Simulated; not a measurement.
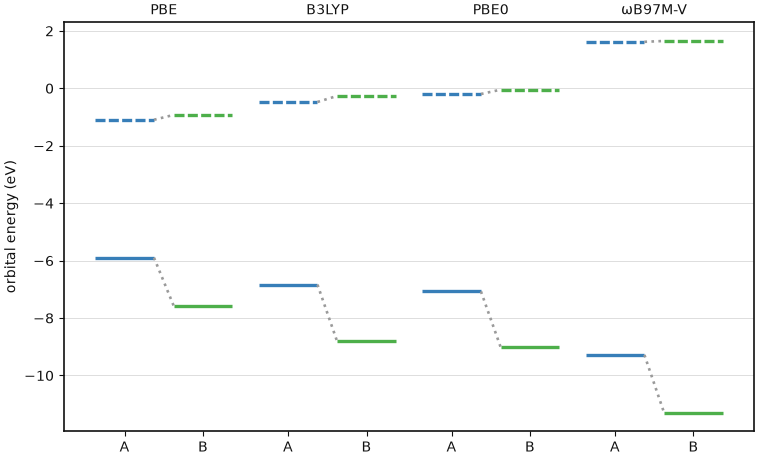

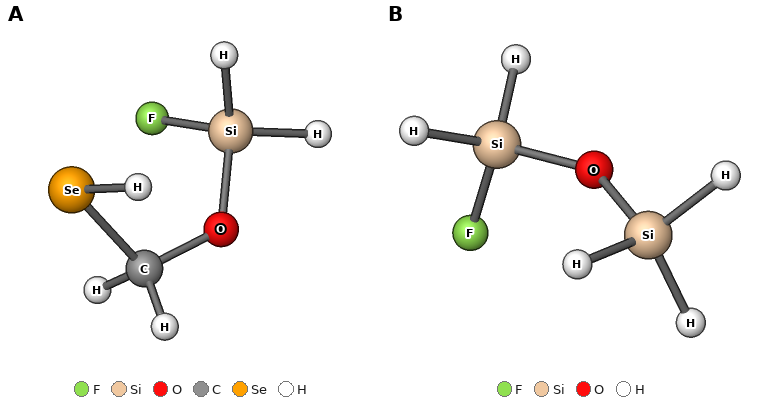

One change: A, CH₅FOSeSi (SMILES F[SiH2]OC[SeH]), becomes B, Si₂H₅OF (SMILES F[SiH2]O[SiH3]). CH₃Se (bound through C) on O is replaced by SiH₃. HOMO (solid) and LUMO (dashed) computed in def2-TZVPP at PBE0-D4/def2-TZVP geometries, both minima by their frequencies, gas phase. Empty levels above zero depend strongly on the basis.

What does the change do to HOMO and LUMO?

Answer. PBE: the HOMO falls by 1.67 eV, the LUMO rises by 0.17 eV, and the separation goes from 4.80 to 6.64 eV. B3LYP: the HOMO falls by 1.98 eV, the LUMO rises by 0.21 eV, and the separation goes from 6.36 to 8.55 eV. PBE0: the HOMO falls by 1.93 eV, the LUMO rises by 0.15 eV, and the separation goes from 6.87 to 8.96 eV. ωB97M-V: the HOMO falls by 2.01 eV, the LUMO rises by 0.03 eV, and the separation goes from 10.90 to 12.94 eV.

Do the functionals agree on the effect?

Answer. They agree on the direction for both levels; the HOMO shift lies between −2.01 and −1.67 eV and the LUMO shift between 0.03 and 0.21 eV, while the separations themselves differ by up to 6.3 eV between functionals.

Caveats: one conformer of each flexible molecule.
